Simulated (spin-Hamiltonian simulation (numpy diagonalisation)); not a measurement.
# χT and magnetisation of a spin-3/2 vacancy

Computed from a spin Hamiltonian for a spin-3/2 vacancy in a powder, as isolated centres without exchange between them. Spin S = 3/2; g = 2.0031; D = 10.3 MHz. χ is taken as moment over field at 0.5 T.

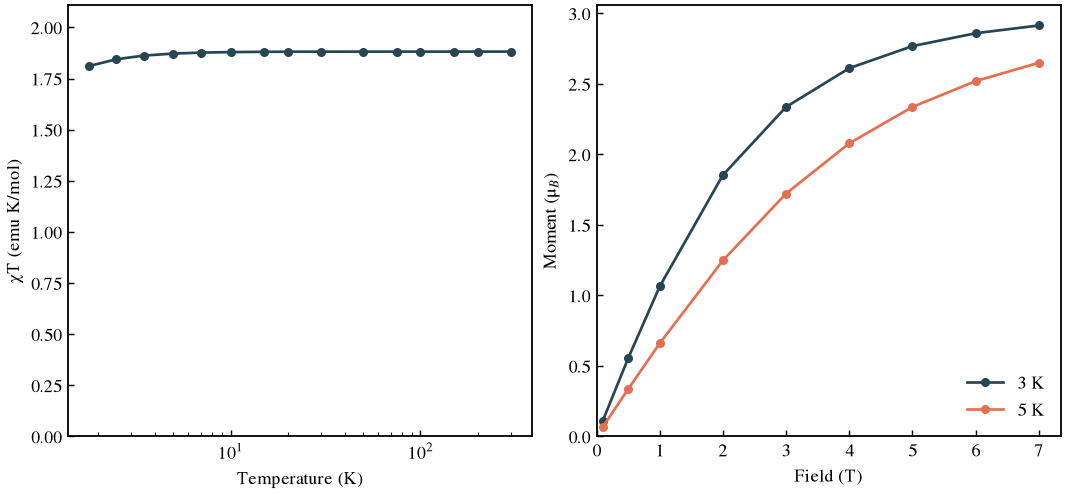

At 300 K χT is 1.882 emu K/mol, an effective moment of 3.88 μ_B. Free spins with S = 3/2 and these g values give the same: N_A μ_B² g² S(S + 1)/3k_B = 1.882. On cooling to 1.8 K it falls by 3.8 %. The field of 0.5 T used here begins to saturate the spins at such temperatures, which accounts for it. At 3 K and 7 T the moment is 2.91 μ_B, close to the saturation value g S = 3.00 μ_B.
